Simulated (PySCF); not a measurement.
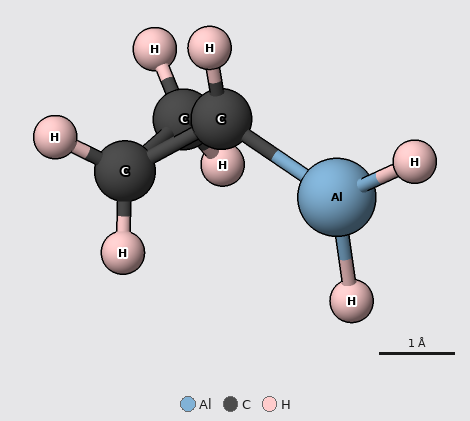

*The structure as given in the input (ball-and-stick view, seen at a tilt). Sticks mark near contacts.*

Bond lengths as drawn: Al–C 1.94 Å, Al–H 1.59 to 1.60 Å, C–C 1.48 to 1.52 Å and C–H 1.09 to 1.10 Å.

**Run report: C$_{3}$H$_{7}$Al, core-level calculation**

The run: core-level calculation of C$_{3}$H$_{7}$Al, SMILES [AlH2][CH]1CC1. Method and program: delta-SCF UKS HF, pcX-2 on the ionised atom, pcseg-1 elsewhere, spin-free X2C (PySCF 2.14.0).

Figures and captions count atoms from 1; the log counts them from 0 in places.

Log:
```
ground state, core basis on atom 0 (Al), 137 functions
  cycle   1  E = -359.95719256  |g| = 3.21e-01
  cycle   2  E = -359.99809699  |g| = 9.88e-02
  cycle   3  E = -360.00141996  |g| = 4.20e-02
  cycle   4  E = -360.00195674  |g| = 4.46e-03
  cycle   5  E = -360.00196450  |g| = 1.21e-03
  cycle   6  E = -360.00196506  |g| = 3.13e-04
  E(ground) = -360.00196506 Eh
hole in Al 1s of atom 0
  cycle   1  E = -301.42314622  |g| = 3.95e+00
  cycle   2  E = -302.33379647  |g| = 9.50e-01
  cycle   3  E = -302.40850322  |g| = 6.67e-02
  cycle   4  E = -302.40966723  |g| = 2.14e-02
  cycle   5  E = -302.40992574  |g| = 6.27e-03
  cycle   6  E = -302.40996764  |g| = 2.10e-03
  cycle   7  E = -302.40997682  |g| = 1.11e-03
  cycle   8  E = -302.40997979  |g| = 5.16e-04
  cycle   9  E = -302.40998048  |g| = 2.27e-04
  E(ion) = -302.40998048 Eh   <S^2> = 0.7541   hole on atom = 1.000   binding energy = 1567.158 eV
hole in Al 2p of atom 0
  cycle   1  E = -356.81317891  |g| = 1.05e+00
  cycle   2  E = -357.06147561  |g| = 3.14e-01
  cycle   3  E = -357.07525693  |g| = 2.94e-02
  cycle   4  E = -357.07571281  |g| = 1.28e-02
  cycle   5  E = -357.07582513  |g| = 3.88e-03
  cycle   6  E = -357.07584882  |g| = 1.50e-03
  cycle   7  E = -357.07585380  |g| = 7.66e-04
  cycle   8  E = -357.07585523  |g| = 3.68e-04
  E(ion) = -357.07585523 Eh   <S^2> = 0.7535   hole on atom = 1.003   binding energy = 79.624 eV
  2p3/2 = 79.437 eV   2p1/2 = 79.840 eV
ground state, core basis on atom 1 (C), 126 functions
  cycle   1  E = -359.96166367  |g| = 3.05e-02
  cycle   2  E = -359.96179133  |g| = 5.95e-03
  cycle   3  E = -359.96180056  |g| = 2.93e-03
  cycle   4  E = -359.96180290  |g| = 4.03e-04
  E(ground) = -359.96180290 Eh
hole in C 1s of atom 1
  cycle   1  E = -348.75065599  |g| = 1.50e+00
  cycle   2  E = -349.06181208  |g| = 8.77e-01
  cycle   3  E = -349.31999146  |g| = 1.18e-01
  cycle   4  E = -349.32612196  |g| = 2.36e-02
  cycle   5  E = -349.32674082  |g| = 1.47e-02
  cycle   6  E = -349.32712556  |g| = 8.55e-03
  cycle   7  E = -349.32733810  |g| = 2.70e-03
  cycle   8  E = -349.32735776  |g| = 7.96e-04
  cycle   9  E = -349.32735914  |g| = 3.05e-04
  E(ion) = -349.32735914 Eh   <S^2> = 0.7918   hole on atom = 1.000   binding energy = 289.378 eV
ground state, core basis on atom 2 (C), 126 functions
  cycle   1  E = -359.95921110  |g| = 2.82e-02
  cycle   2  E = -359.95930982  |g| = 6.79e-03
  cycle   3  E = -359.95932088  |g| = 3.00e-03
  cycle   4  E = -359.95932334  |g| = 3.92e-04
  E(ground) = -359.95932334 Eh
hole in C 1s of atom 2
  cycle   1  E = -348.72217001  |g| = 1.50e+00
  cycle   2  E = -349.05125788  |g| = 8.33e-01
  cycle   3  E = -349.28051784  |g| = 1.14e-01
  cycle   4  E = -349.28637966  |g| = 2.40e-02
  cycle   5  E = -349.28706812  |g| = 1.51e-02
  cycle   6  E = -349.28747734  |g| = 8.82e-03
  cycle   7  E = -349.28769345  |g| = 2.97e-03
  cycle   8  E = -349.28771722  |g| = 7.94e-04
  cycle   9  E = -349.28771855  |g| = 3.19e-04
  E(ion) = -349.28771855 Eh   <S^2> = 0.7925   hole on atom = 1.000   binding energy = 290.389 eV
```

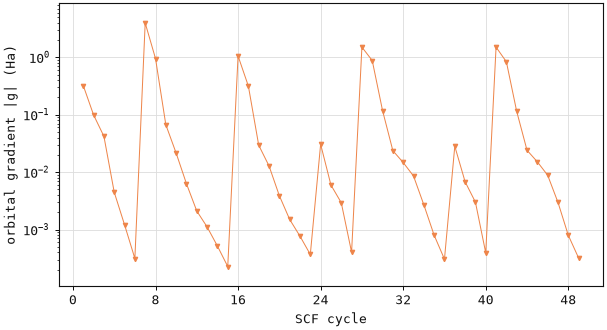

*Convergence of the self-consistent field: orbital gradient |g| against the SCF cycle.*

All cycles printed in the log are drawn one after another.

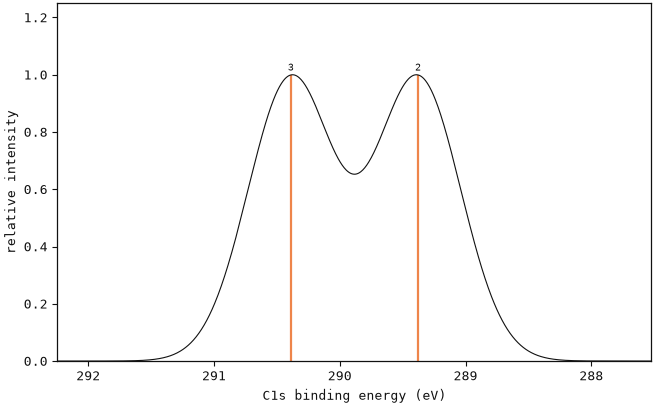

*C1s binding energies by ΔSCF of the atoms computed, labelled by atom number, with a Gaussian envelope of 0.8 eV full width.*

They run from 289.38 eV (atom 2) to 290.39 eV (atom 3).

The run was set up as follows.

Input file:
```
{"job": {"kind": "xps", "xc": "HF"}, "charge": 0, "multiplicity": 1}
Al     1.870199     0.002122     0.284180
C     -0.021985    -0.327749     0.527351
C     -0.913886    -0.540278    -0.689635
C     -1.041395     0.716476     0.088424
H      2.305271     0.828083    -1.009609
H      2.966711    -0.519352     1.314700
H     -0.338151    -0.903191     1.406085
H     -1.710238    -1.285201    -0.603185
H     -0.467252    -0.490072    -1.688487
H     -1.925548     0.846882     0.719265
H     -0.684375     1.647502    -0.364545
```

The first line tells a small driver script what to run in PySCF; the rest is the geometry in Å.

Command:
```bash
OMP_NUM_THREADS=1 python <driver script> task.json out
```

Summary:

- outcome: converged
- hardware: 1 CPU thread, shared host
- wall time: 16 s
- peak memory: 0.42 GiB

Hardware used: one thread of Arm Neoverse N1. The machine was shared with other jobs.
